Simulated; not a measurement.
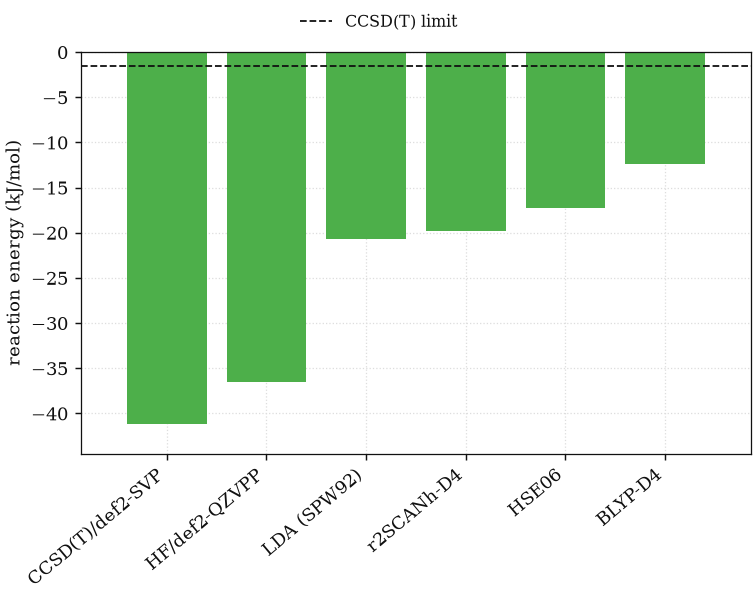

Electronic reaction energy of CHBrFI (FC(Br)I) + HF (F) → CHF₂I (FC(F)I) + HBr (Br) (SMILES in brackets) at several levels (functionals in def2-TZVPP unless a basis is named), isolated molecules at PBE0-D4 triple-zeta geometries, minima by their frequencies, no zero-point or thermal terms. The line is frozen-core CCSD(T) at the basis limit (MP2 extrapolated from triple and quadruple zeta, plus CCSD(T) less MP2 in a smaller set). No dispersion term is added to HSE06. The distance of CCSD(T)/def2-SVP to the limit includes basis error. Core potentials past Kr. The limit lies 8.3 kJ/mol from CCSD(T)/def2-TZVPP, so the line itself is uncertain by a part of that.

**What range do the values span, the line included?**

From −41.2 kJ/mol (CCSD(T)/def2-SVP) to −1.6 kJ/mol (CCSD(T) limit).

**Which level comes closest to the line (CCSD(T) limit), and which misses most?**

Closest BLYP-D4 (−12.4 kJ/mol), against −1.6 kJ/mol; farthest CCSD(T)/def2-SVP (−41.2 kJ/mol).

Known limits of this run: no scalar relativity up to krypton; outer-core shells are correlated without core-valence functions, which makes the correlated values less sure; spin-orbit coupling is left out, and with I it can shift these values.
